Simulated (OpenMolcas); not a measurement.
# CH2BCl (SMILES B[C]Cl) at 4 levels

We compute a comparison of 4 runs (UHF/ANO-XS-VDZ, CASSCF(6,6)/ANO-XS-VDZ, MC-PDFT[ftLSDA](6,6)/ANO-XS-VDZ, MC-PDFT[tPBE](6,6)/ANO-XS-VDZ) of CH2BCl. 

Program for the calculation: OpenMolcas 26.06.

## (1) The molecule

CH2BCl has 5 atoms, charge 0, and is taken as a triplet. SMILES: `B[C]Cl`. The shape is that of a GFN2-xTB optimisation. This is one conformer, not always the lowest.

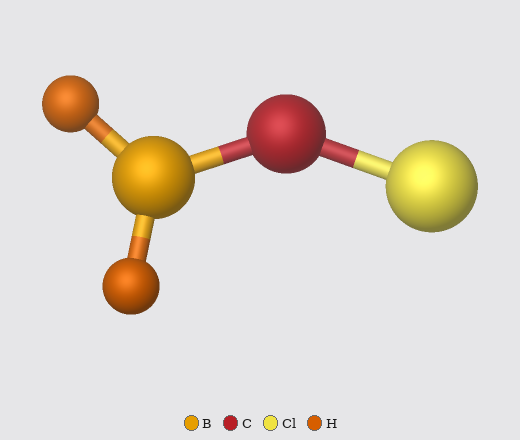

The structure, seen from a chosen angle (boron amber, carbon red, chlorine yellow, hydrogen orange).

## (2) The energy at UHF/ANO-XS-VDZ (DKH2) (run 1)

The input, step1.inp:

```
&GATEWAY
  Coord
  5
  bohr
  B      0.78268677     0.26337113    -0.89293339
  C     -0.92112810     0.53078627     1.29395217
  Cl    -2.77908793    -1.10193710     3.12367949
  H      1.08797202    -1.73017655    -1.83259970
  H      1.82955724     2.03795624    -1.69211746
  Basis = ANO-XS-VDZ
  Group = NoSym

&SEWARD
  Relativistic = R02E00

&SCF
  UHF
  Spin = 3
  PrOrbitals = 1 1
```

On the command line:

```bash
$ export MOLCAS_MEM=1860
$ pymolcas step1.inp > step1.log
```

Standard output:

```text
--- Start Module: gateway ---
[...]
--- Stop Module: gateway /rc=_RC_ALL_IS_WELL_ ---
--- Start Module: seward ---
[...]
      Basis functions           35
--- Stop Module: seward /rc=_RC_ALL_IS_WELL_ ---
--- Start Module: scf ---
[...]
       Convergence after  17 Iterations
[...]
::    Total SCF energy                               -524.4575921230
[...]
      Total spin, S                                     1.0053621826
[...]
      Total electronic charge=   30.000000
      Total            charge=   -0.000000
[...]
      Dipole Moment (debye):
      Origin of the operator (angstrom)=   -0.8527   -0.2554    0.9824
                   X=  3.2573E-01               Y=  8.4993E-02               Z= -3.7779E-01           Total=  5.0601E-01
      Quadrupole Moment (debye*angstrom):
[...]
--- Stop Module: scf /rc=_RC_ALL_IS_WELL_ ---
[...]
```

Wall time 2.3 s (1 thread of Arm Neoverse V1, shared host); peak memory 0.38 GiB.

## (3) A single-point energy at CASSCF(6,6)/ANO-XS-VDZ (DKH2) (run 2)

The input, step2.inp:

```
* CH2BCl CASSCF
>>> EXPORT MOLCAS_PRINT=2
&GATEWAY
Coord
5
bohr
B      0.78268677     0.26337113    -0.89293339
C     -0.92112810     0.53078627     1.29395217
Cl    -2.77908793    -1.10193710     3.12367949
H      1.08797202    -1.73017655    -1.83259970
H      1.82955724     2.03795624    -1.69211746
Basis
ANO-XS-VDZ
Group
NoSym
&SEWARD
Relativistic
R02E00
&RASSCF
FileOrb
$CurrDir/step1.UnaOrb
Spin
3
Nactel
6 0 0
Inactive
12
Ras2
6
OrbListing
NoCore
```

On the command line:

```bash
$ export MOLCAS_MEM=1860
$ pymolcas step2.inp > step2.log
```

Standard output:

```text
--- Start Module: gateway ---
[...]
--- Stop Module: gateway /rc=_RC_ALL_IS_WELL_ ---
--- Start Module: seward ---
[...]
      Basis functions           35
--- Stop Module: seward /rc=_RC_ALL_IS_WELL_ ---
--- Start Module: rasscf ---
[...]
      Number of active orbitals                  6
[...]
      Spin quantum number                      1.0
[...]
      Active orbitals                            6
[...]
      Number of CSFs                           189
[...]
      Number of root(s) required                 1
[...]
      Convergence after 14 iterations
[...]
      printout of CI-coefficients larger than  0.05 for root  1
      energy=    -524.481932
      conf/sym  111111     Coeff  Weight
             1  22uu00  -0.98898 0.97809
            74  20uu20   0.08811 0.00776
      Natural orbitals and occupation numbers for root  1
      sym 1:   1.991576   1.972542   0.999680   1.001775   0.027803   0.006624
      ************************************************************************************************************************
      *                                                    Final results                                                     *
[...]
::    RASSCF root number  1 Total energy:   -524.48193162
[...]
      Total electronic charge=   30.000000
      Total            charge=   -0.000000
[...]
      Dipole Moment (debye):
      Origin of the operator (angstrom)=   -0.8527   -0.2554    0.9824
                   X=  2.4626E-02               Y= -7.0359E-02               Z= -4.9692E-02           Total=  8.9589E-02
      Quadrupole Moment (debye*angstrom):
[...]
--- Stop Module: rasscf /rc=_RC_ALL_IS_WELL_ ---
[...]
```

It took 2.5 s on 1 thread of Arm Neoverse V1, shared host; peak memory 0.38 GiB.

Run 13 isn't shown in full; the table further down has it.

## (4) Energy and forces at MC-PDFT[tPBE](6,6)/ANO-XS-VDZ (DKH2) (run 12)

The input, step12.inp:

```
* CH2BCl MC-PDFT

&GATEWAY
 COORD
 5
 bohr
 B      0.78268677     0.26337113    -0.89293339
 C     -0.92112810     0.53078627     1.29395217
 Cl    -2.77908793    -1.10193710     3.12367949
 H      1.08797202    -1.73017655    -1.83259970
 H      1.82955724     2.03795624    -1.69211746
 BASIS=ANO-XS-VDZ
 GROUP=NoSym

&SEWARD
 RELATIVISTIC=R02E00

&RASSCF
 FILEORB=$CurrDir/step2.RasOrb
 SPIN=3
 NACTEL=6 0 0
 INACTIVE=12
 RAS2=6
 ORBLISTING=NoCore

&MCPDFT
 KSDFT=T:PBE
 GRAD

&ALASKA
```

On the command line:

```bash
$ export MOLCAS_MEM=1860
$ pymolcas step12.inp > step12.log
```

Standard output:

```text
--- Start Module: gateway ---
[...]
--- Stop Module: gateway /rc=_RC_ALL_IS_WELL_ ---
[...]
      Basis functions           35
[...]
      Number of active orbitals                  6
[...]
      Spin quantum number                      1.0
[...]
      Active orbitals                            6
[...]
      Number of CSFs                           189
[...]
      Number of root(s) required                 1
[...]
      Convergence after  4 iterations
[...]
      printout of CI-coefficients larger than  0.05 for root  1
      energy=    -524.481932
      conf/sym  111111     Coeff  Weight
             1  22uu00  -0.98898 0.97808
            74  20uu20   0.08811 0.00776
      Natural orbitals and occupation numbers for root  1
      sym 1:   1.991575   1.972541   0.999680   1.001776   0.027805   0.006624
      ************************************************************************************************************************
      *                                                    Final results                                                     *
[...]
::    RASSCF root number  1 Total energy:   -524.48193163
[...]
      Total electronic charge=   30.000000
      Total            charge=   -0.000000
[...]
::    MCPDFT root number  1 Total energy:   -525.27492921
[...]
--- Start Module: mclr ---
[...]
      Dipole Moment (debye):
      Origin of the operator (angstrom)=   -0.8527   -0.2554    0.9824
                   X=  2.4494E-02               Y= -7.0399E-02               Z= -4.9566E-02           Total=  8.9514E-02
      Quadrupole Moment (debye*angstrom):
[...]
--- Stop Module: mclr /rc=_RC_ALL_IS_WELL_ ---
--- Start Module: alaska ---
[...]
 *              Molecular gradients               *
 **************************************************
  Irreducible representation: a
 ------------------------------------------------------------------------------------------
                              X                       Y                       Z
 ------------------------------------------------------------------------------------------
  B1               -2.55392522738163E-03    5.26928379071720E-03    4.62348162505855E-03
  C2               -2.23658295895421E-02   -3.86190565752758E-02    1.67187958212489E-02
  CL3               3.61516258568528E-02    3.36020501140437E-02   -3.51653369527298E-02
  H4               -2.42527237687273E-03    1.62132054920097E-02    7.59791769141360E-03
  H5               -8.80659866304101E-03   -1.64654828214985E-02    6.22514181498879E-03
 ------------------------------------------------------------------------------------------
--- Stop Module: alaska /rc=_RC_ALL_IS_WELL_ ---
[...]
```

Run time: 4.8 s. Hardware: 1 thread of Arm Neoverse V1, shared host; peak memory 0.38 GiB.

## (5) The series

| run | level | active rule | inactive | number of roots | energy (Eh) | dipole moment (D) of the reference | wall time |
| --- | --- | --- | --- | --- | --- | --- | --- |
| 1 | UHF/ANO-XS-VDZ (DKH2) | – | – | – | -524.457592 | 0.51 | 2.3 s |
| 2 | CASSCF(6,6)/ANO-XS-VDZ (DKH2) | frontier window | 12 | 1 | -524.481932 | 0.09 | 2.5 s |
| 13 | MC-PDFT[ftLSDA](6,6)/ANO-XS-VDZ (DKH2) | frontier window | 12 | 1 | -524.086998 | 0.09 | 3.3 s |
| 12 | MC-PDFT[tPBE](6,6)/ANO-XS-VDZ (DKH2) | frontier window | 12 | 1 | -525.274929 | 0.09 | 4.8 s |

## (6) What came out

```
                                                             quantity          value
                  run 12, MC-PDFT[tPBE](6,6)/ANO-XS-VDZ: total energy  -525.27493 Eh
run 12, MC-PDFT[tPBE](6,6)/ANO-XS-VDZ: dipole moment (CASSCF density)         0.09 D
      run 12, MC-PDFT[tPBE](6,6)/ANO-XS-VDZ: largest force on an atom     3.116 eV/Å
```

All runs together took 13 s, the longest 4.8 s.
